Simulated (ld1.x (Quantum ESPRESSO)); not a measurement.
**O: generating and testing a TM potential**

Aim: build the potential from the settings below, then test how well it stands in for the atom: other configurations, scattering, ghost states and the plane-wave cutoff that it needs.

The numbers are computed with ld1.x (Quantum ESPRESSO) 7.5 (PBE, scalar-relativistic, spin-unpolarised reference atom).

## 1. Starting point

Typed settings, in words:

| Quantity | Value |
| --- | --- |
| element | oxygen (O, Z = 8) |
| type | norm-conserving Troullier–Martins (Kleinman–Bylander form) |
| frozen core | [He] |
| valence charge | 6 |
| reference configuration | 2s2 2p4 |
| partial waves | 2s (bound): rc 0.60 bohr; 2p (bound): rc 1.40 bohr; 3d channel at 0.3 Ry: rc 1.40 bohr |
| local potential | the d channel |
| core correction | not asked for |

An earlier all-electron run gives the scale for the radii.

All-electron outer shells of the reference configuration (PBE, scalar-relativistic, ld1.x):

| shell | level (eV) | outermost node (bohr) | outermost maximum (bohr) |
| --- | --- | --- | --- |
| 1s | -514.70 | – | 0.13 |
| 2s | -23.96 | 0.28 | 0.87 |
| 2p | -9.03 | – | 0.82 |

## 2. The generation run

Contents of O.in:

```
 &input
   title='O', zed=8., rel=1, dft='PBE', iswitch=3,
   config='[He] 2s2 2p4 3d-2',
   nld=3, rlderiv=1.55, eminld=-4.0, emaxld=5.0, deld=0.02
 /
 &inputp
   pseudotype=2, tm=.true., lloc=2,
   nlcc=.false.,
   file_pseudopw='O.UPF', file_wfcaegen='ae.wfc', file_wfcncgen='nc.wfc', file_beta='beta', file_chi='chi'
 /
3
2S  1  0   2.00   0.00  0.60  0.60  0.0
2P  2  1   4.00   0.00  1.40  1.40  0.0
3D  3  2  -2.00   0.30  1.40  1.40  0.0
 &test
   configts(1)='2s2 2p4'
 /
```

The run is started by

```console
ld1.x < O.in > O.out
```

Output in O.out (without the banner and most projector matrices):

```text
     Program LD1 v.7.5
     --------------------------- All-electron run ----------------------------

     O
     scalar relativistic calculation

     atomic number is  8.00
     dft =PBE   lsd =0 sic =0 latt =0  beta=0.20 tr2=1.0E-14
     Exchange-correlation= PBE
                           (   1   4   3   4   0   0   0)
     mesh =1095 r(mesh) =  99.04343 a.u. xmin = -7.00 dx = 0.01250
     1 Ry =  13.60569312 eV, c = 137.03599908

     n l     nl                  e(Ry)          e(Ha)          e(eV)
     1 0     1S 1( 2.00)       -37.8295       -18.9148      -514.6969
     2 0     2S 1( 2.00)        -1.7611        -0.8806       -23.9616
     2 1     2P 1( 4.00)        -0.6637        -0.3319        -9.0308

     final scf error:  9.7E-15 reached in  23 iterations

     Etot =    -150.004152 Ry,     -75.002076 Ha,   -2040.910458 eV

     Ekin =     149.791567 Ry,      74.895784 Ha,    2038.018097 eV
     Encl =    -356.113718 Ry,    -178.056859 Ha,   -4845.173959 eV
     Eh   =      72.868749 Ry,      36.434374 Ha,     991.429835 eV
     Exc  =     -16.550750 Ry,      -8.275375 Ha,    -225.184431 eV

     normalization and overlap integrals

     s(1S/1S) =  1.000000  <r> =   0.1995  <r2> =    0.0538  r(max) =   0.1298
     s(2S/2S) =  1.000000  <r> =   1.1394  <r2> =    1.5805  r(max) =   0.8677
     s(2P/2P) =  1.000000  <r> =   1.2657  <r2> =    2.1375  r(max) =   0.8151

     ------------------------ End of All-electron run ------------------------

     --------------------- Generating NC pseudopotential ---------------------

      Generating local pot.: lloc=2, matching radius rcloc =   1.4000

      Wfc   2S  rcut= 0.604  Using Troullier-Martins method

      Wfc   2P  rcut= 1.413  Using Troullier-Martins method

     ------------------- End of pseudopotential generation -------------------

     [... the all-electron block is printed once more ...]


     Computing logarithmic derivative in   1.55166
     Computing logarithmic derivative in   1.55166
     Computing the partial wave expansion
     R is outside the sphere for l=    0 j= 0.00
     R is outside the sphere for l=    1 j= 0.00
       no projector for channel:   2

     ---------------------- Testing the pseudopotential ----------------------

     O
     scalar relativistic calculation

     atomic number is  8.00   valence charge is  6.00
     dft =PBE   lsd =0 sic =0 latt =0  beta=0.20 tr2=1.0E-14
     mesh =1095 r(mesh) =  99.04343 xmin = -7.00 dx = 0.01250

     n l     nl             e AE (Ry)        e PS (Ry)    De AE-PS (Ry)
     1 0     2S   1( 2.00)       -1.76114       -1.76113       -0.00001
     2 1     2P   1( 4.00)       -0.66375       -0.66375        0.00001

     eps = 7.2E-16  iter =  6

     Etot =    -150.004152 Ry,     -75.002076 Ha,   -2040.910458 eV
     Etotps =   -31.391706 Ry,     -15.695853 Ha,    -427.105912 eV

     Ekin =      21.228260 Ry,      10.614130 Ha,     288.825188 eV
     Encl =     -71.783826 Ry,     -35.891913 Ha,    -976.668705 eV
     Ehrt =      27.119751 Ry,      13.559875 Ha,     368.983006 eV
     Ecxc =      -6.477759 Ry,      -3.238880 Ha,     -88.134403 eV
     Epseu=      -1.478131 Ry,      -0.739066 Ha,     -20.110999 eV

     ---------------------- End of pseudopotential test ----------------------
```

Run time: 0.86 s. Hardware: 1 thread of Neoverse-V1, shared host. This counts the later configuration tests of the new file too.

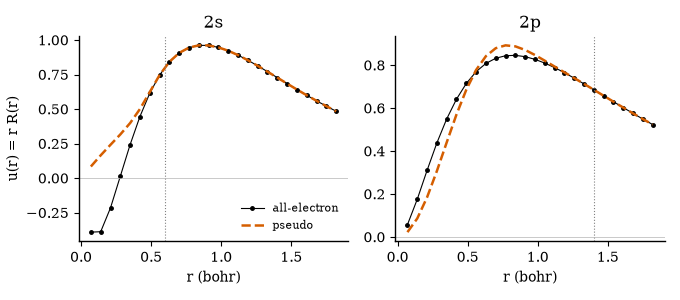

Bound waves of the atom and their pseudo partners (2s, 2p), with the matching radii dotted. The curves join 26 sampled radii.

## 3. Configuration tests

Contents of O.test.in:

```
 &input
   title='O', zed=8., rel=1, dft='PBE', iswitch=2,
   config='[He] 2s2 2p4 3d-2'
 /
 &test
   file_pseudo='O.UPF', nconf=8,
   configts(1)='2s2 2p4',
   configts(2)='2s2 2p3',
   configts(3)='2s2 2p2',
   configts(4)='2s2 2p1',
   configts(5)='2s1 2p4',
   configts(6)='2s2 2p4.3',
   configts(7)='2s1 2p5',
   configts(8)='2s0 2p6'
 /
```

The run is started by

```console
ld1.x < O.test.in > O.test.out
```

O.test.out, the pseudopotential blocks:

```text
     ---------------------- Testing the pseudopotential ----------------------

     O
     scalar relativistic calculation

     atomic number is  8.00   valence charge is  6.00
     dft =PBE   lsd =0 sic =0 latt =0  beta=0.20 tr2=1.0E-14
     mesh =1095 r(mesh) =  99.04343 xmin = -7.00 dx = 0.01250

     n l     nl             e AE (Ry)        e PS (Ry)    De AE-PS (Ry)
     1 0     2S   1( 2.00)       -1.76114       -1.76113       -0.00001
     2 1     2P   1( 4.00)       -0.66375       -0.66375        0.00001

     eps = 4.7E-16  iter =  6

     Etot =    -150.004152 Ry,     -75.002076 Ha,   -2040.910457 eV
     Etotps =   -31.391706 Ry,     -15.695853 Ha,    -427.105917 eV

     Ekin =      21.228259 Ry,      10.614130 Ha,     288.825184 eV
     Encl =     -71.783826 Ry,     -35.891913 Ha,    -976.668705 eV
     Ehrt =      27.119751 Ry,      13.559875 Ha,     368.983006 eV
     Ecxc =      -6.477759 Ry,      -3.238880 Ha,     -88.134403 eV
     Epseu=      -1.478131 Ry,      -0.739066 Ha,     -20.110999 eV

     ---------------------- End of pseudopotential test ----------------------

     ---------------------- Testing the pseudopotential ----------------------

     O
     scalar relativistic calculation

     atomic number is  8.00   valence charge is  6.00
     dft =PBE   lsd =0 sic =0 latt =0  beta=0.20 tr2=1.0E-14
     mesh =1095 r(mesh) =  99.04343 xmin = -7.00 dx = 0.01250

     n l     nl             e AE (Ry)        e PS (Ry)    De AE-PS (Ry)
     1 0     2S   1( 2.00)       -2.91523       -2.91661        0.00138
     2 1     2P   1( 3.00)       -1.79705       -1.79363       -0.00342

     eps = 6.7E-15  iter = 21

     Etot =    -148.796508 Ry,     -74.398254 Ha,   -2024.479622 eV
     Etotps =   -30.185110 Ry,     -15.092555 Ha,    -410.689346 eV
     dEtot_ae =       1.207644 Ry
     dEtot_ps =       1.206596 Ry,   Delta E=       0.001048 Ry

     Ekin =      19.298007 Ry,       9.649004 Ha,     262.562763 eV
     Encl =     -63.607130 Ry,     -31.803565 Ha,    -865.419091 eV
     Ehrt =      20.603338 Ry,      10.301669 Ha,     280.322693 eV
     Ecxc =      -5.575068 Ry,      -2.787534 Ha,     -75.852669 eV
     Epseu=      -0.904257 Ry,      -0.452128 Ha,     -12.303042 eV

     ---------------------- End of pseudopotential test ----------------------

     ---------------------- Testing the pseudopotential ----------------------

     O
     scalar relativistic calculation

     atomic number is  8.00   valence charge is  6.00
     dft =PBE   lsd =0 sic =0 latt =0  beta=0.20 tr2=1.0E-14
     mesh =1095 r(mesh) =  99.04343 xmin = -7.00 dx = 0.01250

     n l     nl             e AE (Ry)        e PS (Ry)    De AE-PS (Ry)
     1 0     2S   1( 2.00)       -4.28836       -4.28672       -0.00164
     2 1     2P   1( 2.00)       -3.17823       -3.15875       -0.01948  !

     eps = 7.2E-15  iter = 24

     Etot =    -146.327963 Ry,     -73.163981 Ha,   -1990.893355 eV
     Etotps =   -27.726348 Ry,     -13.863174 Ha,    -377.236186 eV
     dEtot_ae =       3.676189 Ry
     dEtot_ps =       3.665358 Ry,   Delta E=       0.010832 Ry

     Ekin =      15.944466 Ry,       7.972233 Ha,     216.935506 eV
     Encl =     -53.406631 Ry,     -26.703315 Ha,    -726.634231 eV
     Ehrt =      14.136909 Ry,       7.068454 Ha,     192.342440 eV
     Ecxc =      -4.471853 Ry,      -2.235927 Ha,     -60.842665 eV
     Epseu=       0.070762 Ry,       0.035381 Ha,       0.962764 eV

     ---------------------- End of pseudopotential test ----------------------

     ---------------------- Testing the pseudopotential ----------------------

     O
     scalar relativistic calculation

     atomic number is  8.00   valence charge is  6.00
     dft =PBE   lsd =0 sic =0 latt =0  beta=0.20 tr2=1.0E-14
     mesh =1095 r(mesh) =  99.04343 xmin = -7.00 dx = 0.01250

     n l     nl             e AE (Ry)        e PS (Ry)    De AE-PS (Ry)
     1 0     2S   1( 2.00)       -5.84242       -5.82499       -0.01742  !
     2 1     2P   1( 1.00)       -4.77428       -4.71164       -0.06265  !

     eps = 5.7E-15  iter = 18

     Etot =    -142.368669 Ry,     -71.184335 Ha,   -1937.024424 eV
     Etotps =   -23.804982 Ry,     -11.902491 Ha,    -323.883278 eV
     dEtot_ae =       7.635483 Ry
     dEtot_ps =       7.586724 Ry,   Delta E=       0.048759 Ry

     Ekin =      11.124618 Ry,       5.562309 Ha,     151.358141 eV
     Encl =     -41.535309 Ry,     -20.767654 Ha,    -565.116667 eV
     Ehrt =       8.381961 Ry,       4.190981 Ha,     114.042391 eV
     Ecxc =      -3.249344 Ry,      -1.624672 Ha,     -44.209573 eV
     Epseu=       1.473091 Ry,       0.736546 Ha,      20.042430 eV

     ---------------------- End of pseudopotential test ----------------------

     ---------------------- Testing the pseudopotential ----------------------

     O
     scalar relativistic calculation

     atomic number is  8.00   valence charge is  6.00
     dft =PBE   lsd =0 sic =0 latt =0  beta=0.20 tr2=1.0E-14
     mesh =1095 r(mesh) =  99.04343 xmin = -7.00 dx = 0.01250

     n l     nl             e AE (Ry)        e PS (Ry)    De AE-PS (Ry)
     1 0     2S   1( 1.00)       -2.92540       -2.92897        0.00357
     2 1     2P   1( 4.00)       -1.80506       -1.80832        0.00325

     eps = 1.6E-15  iter = 11

     Etot =    -147.677224 Ry,     -73.838612 Ha,   -2009.250990 eV
     Etotps =   -29.063483 Ry,     -14.531741 Ha,    -395.428830 eV
     dEtot_ae =       2.326928 Ry
     dEtot_ps =       2.328223 Ry,   Delta E=      -0.001295 Ry

     Ekin =      22.725425 Ry,      11.362713 Ha,     309.195160 eV
     Encl =     -63.617656 Ry,     -31.808828 Ha,    -865.562306 eV
     Ehrt =      20.525996 Ry,      10.262998 Ha,     279.270399 eV
     Ecxc =      -5.559903 Ry,      -2.779952 Ha,     -75.646336 eV
     Epseu=      -3.137345 Ry,      -1.568672 Ha,     -42.685747 eV

     ---------------------- End of pseudopotential test ----------------------

     ---------------------- Testing the pseudopotential ----------------------

     O
     scalar relativistic calculation

     atomic number is  8.00   valence charge is  6.00
     dft =PBE   lsd =0 sic =0 latt =0  beta=0.20 tr2=1.0E-14
     mesh =1095 r(mesh) =  99.04343 xmin = -7.00 dx = 0.01250

     n l     nl             e AE (Ry)        e PS (Ry)    De AE-PS (Ry)
     1 0     2S   1( 2.00)       -1.46858       -1.46808       -0.00050
     2 1     2P   1( 4.30)       -0.38148       -0.38154        0.00006

     eps = 5.7E-15  iter = 11

     Etot =    -150.160161 Ry,     -75.080080 Ha,   -2043.033064 eV
     Etotps =   -31.547741 Ry,     -15.773871 Ha,    -429.228884 eV
     dEtot_ae =      -0.156009 Ry
     dEtot_ps =      -0.156035 Ry,   Delta E=       0.000026 Ry

     Ekin =      21.542184 Ry,      10.771092 Ha,     293.096351 eV
     Encl =     -73.761070 Ry,     -36.880535 Ha,   -1003.570481 eV
     Ehrt =      28.941854 Ry,      14.470927 Ha,     393.773984 eV
     Ecxc =      -6.693967 Ry,      -3.346984 Ha,     -91.076066 eV
     Epseu=      -1.576742 Ry,      -0.788371 Ha,     -21.452672 eV

     ---------------------- End of pseudopotential test ----------------------

     ---------------------- Testing the pseudopotential ----------------------

     O
     scalar relativistic calculation

     atomic number is  8.00   valence charge is  6.00
     dft =PBE   lsd =0 sic =0 latt =0  beta=0.20 tr2=1.0E-14
     mesh =1095 r(mesh) =  99.04343 xmin = -7.00 dx = 0.01250

     n l     nl             e AE (Ry)        e PS (Ry)    De AE-PS (Ry)
     1 0     2S   1( 1.00)       -1.79485       -1.79389       -0.00096
     2 1     2P   1( 5.00)       -0.69467       -0.69641        0.00174

     eps = 1.7E-15  iter = 12

     Etot =    -148.905333 Ry,     -74.452667 Ha,   -2025.960272 eV
     Etotps =   -30.294402 Ry,     -15.147201 Ha,    -412.176341 eV
     dEtot_ae =       1.098818 Ry
     dEtot_ps =       1.097304 Ry,   Delta E=       0.001515 Ry

     Ekin =      24.289411 Ry,      12.144706 Ha,     330.474277 eV
     Encl =     -71.586090 Ry,     -35.793045 Ha,    -973.978373 eV
     Ehrt =      26.909086 Ry,      13.454543 Ha,     366.116762 eV
     Ecxc =      -6.435833 Ry,      -3.217917 Ha,     -87.563972 eV
     Epseu=      -3.470976 Ry,      -1.735488 Ha,     -47.225035 eV

     ---------------------- End of pseudopotential test ----------------------

     ---------------------- Testing the pseudopotential ----------------------

     O
     scalar relativistic calculation

     atomic number is  8.00   valence charge is  6.00
     dft =PBE   lsd =0 sic =0 latt =0  beta=0.20 tr2=1.0E-14
     mesh =1095 r(mesh) =  99.04343 xmin = -7.00 dx = 0.01250

     n l     nl             e AE (Ry)        e PS (Ry)    De AE-PS (Ry)
     1 0     2S   1( 0.00)       -1.82640       -1.82520       -0.00121
     2 1     2P   1( 6.00)       -0.72363       -0.72631        0.00268

     eps = 8.6E-15  iter = 10

     Etot =    -147.803835 Ry,     -73.901918 Ha,   -2010.973626 eV
     Etotps =   -29.196234 Ry,     -14.598117 Ha,    -397.234993 eV
     dEtot_ae =       2.200316 Ry
     dEtot_ps =       2.195472 Ry,   Delta E=       0.004844 Ry

     Ekin =      27.381736 Ry,      13.690868 Ha,     372.547492 eV
     Encl =     -71.414680 Ry,     -35.707340 Ha,    -971.646218 eV
     Ehrt =      26.716791 Ry,      13.358395 Ha,     363.500455 eV
     Ecxc =      -6.399958 Ry,      -3.199979 Ha,     -87.075864 eV
     Epseu=      -5.480122 Ry,      -2.740061 Ha,     -74.560858 eV

     ---------------------- End of pseudopotential test ----------------------
```

The tests as a table, with energies relative to 2s2 2p4.

| valence configuration | charge | ΔE all-electron (eV) | error AE − PS (meV) |
| --- | --- | --- | --- |
| 2s2 2p3 | +1 | 16.431 | +14 |
| 2s2 2p2 | +2 | 50.017 | +147 |
| 2s2 2p1 | +3 | 103.886 | +663 |
| 2s1 2p4 | +1 | 31.659 | -18 |
| 2s2 2p4.3 | -0.3 | -2.123 | +0.4 |
| 2s1 2p5 | 0 | 14.950 | +21 |
| 2s0 2p6 | 0 | 29.937 | +66 |

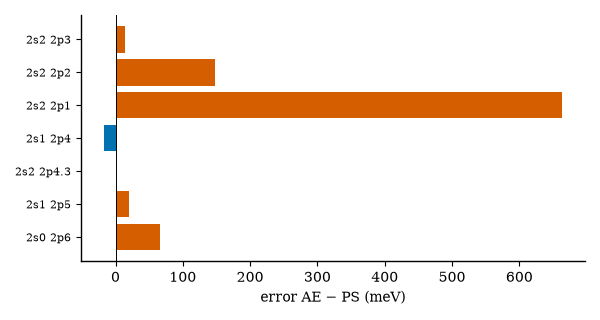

Error of the potential in each test configuration.

## 4. Scattering by logarithmic derivatives

Taken from the files of the generation run. The phase is arctan(r·u′/u) with u = r·R, unwrapped, with energies in Ry. A pole is an energy at which the radial function vanishes at the test radius. The pseudo phase is shifted by a multiple of π to meet the all-electron one at the reference energy. Levels narrower than the energy grid can be missing from the poles. The last column is the largest difference on the grid between −1 and +1 Ry.

```tsv
channel	radius (bohr)	reference (Ry)	poles AE	poles PS	window around the reference with phases within 0.05 rad (Ry)	largest difference near zero (rad)
s	1.55	-1.76	-0.15	-0.15	below 5.0	0.002
p	1.55	-0.66	0.79	0.81	below 4.6	0.003
d	1.55	0.30	none	none	the whole range	0.000
```

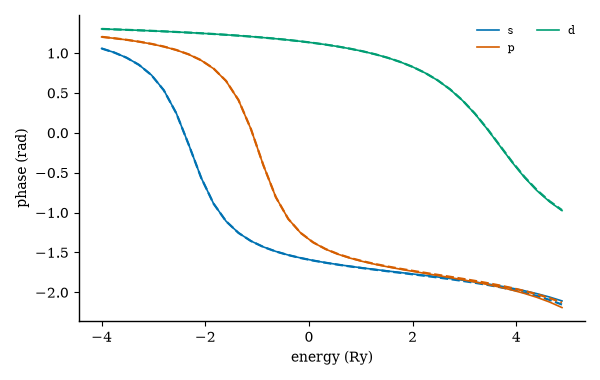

Phases by channel: all-electron solid, pseudo dashed.

## 5. Cutoff and ghost test in a Bessel basis

This step uses the generator's waves and projectors in a separate script. Basis: spherical Bessel functions vanishing at 20 bohr, q² up to the cutoff; potential fixed at the reference.

All-electron valence levels (Ry): 2s -1.7611, 2p -0.6637. The lowest levels of each channel (Ry) by cutoff; the last column sums, over occupied levels, occupation times the distance from the level at 400 Ry. A positive value at high cutoff is not a bound level.

```csv
cutoff (Ry),s #1,p #1,d #1,f #1,Σ f·Δε (mRy)
8,-1.5795,-0.0653,0.0792,0.1206,2758.0
25,-1.6277,-0.4349,0.0792,0.1206,1183.0
50,-1.7209,-0.6493,0.0792,0.1206,139.0
100,-1.7328,-0.6639,0.0792,0.1206,57.2
180,-1.7559,-0.6641,0.0792,0.1206,10.0
400,-1.7609,-0.6641,0.0792,0.1206,0.0
```

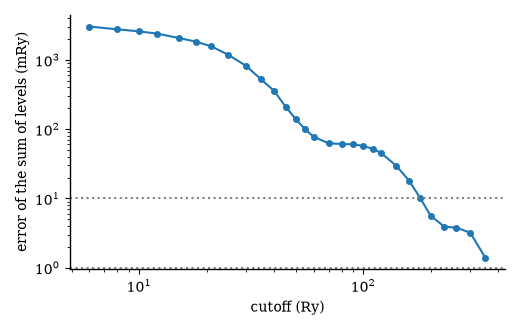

Occupation-weighted error of the valence levels against the cutoff; the dotted lines mark 10 and 1 mRy.

The sum stays within 10 mRy from 180 Ry and within 1 mRy only somewhere over 300 Ry. The sum leaves out empty levels, which can need more. Ghost test: no level below the all-electron spectrum of its channel (s, p, d, f tested).

## 6. What came out

| quantity | value |
| --- | --- |
| cutoffs for 10 and 1 mRy, occupied levels | 180 Ry and over 300 Ry |
| bound ghosts | none found |
| largest test error (AE − PS) | +663 meV, for 2s2 2p1 |
| largest phase difference near zero energy, channels read | 0.003 rad |

In words: The worst unpolarised test, 2s2 2p1, is off by 663 meV on 103.9 eV; by total energies transferability rates as poor. That test lies far up in energy; among those under 40 eV, nearer to bonding, the largest error is 66 meV. By its cutoff, 180 Ry for the looser tolerance, it is very hard. The tighter tolerance needs over 300 Ry, and converged work needs a cutoff nearer that. The slowest occupied level is 2s: taken alone it needs over 300 Ry to come within 1 mRy, against 70 Ry for 2p. No bound ghost shows below the valence levels. Near zero energy the phases of the channels with partial waves agree within 0.003 rad. These are tests on the free atom; a crystal test is still owed.
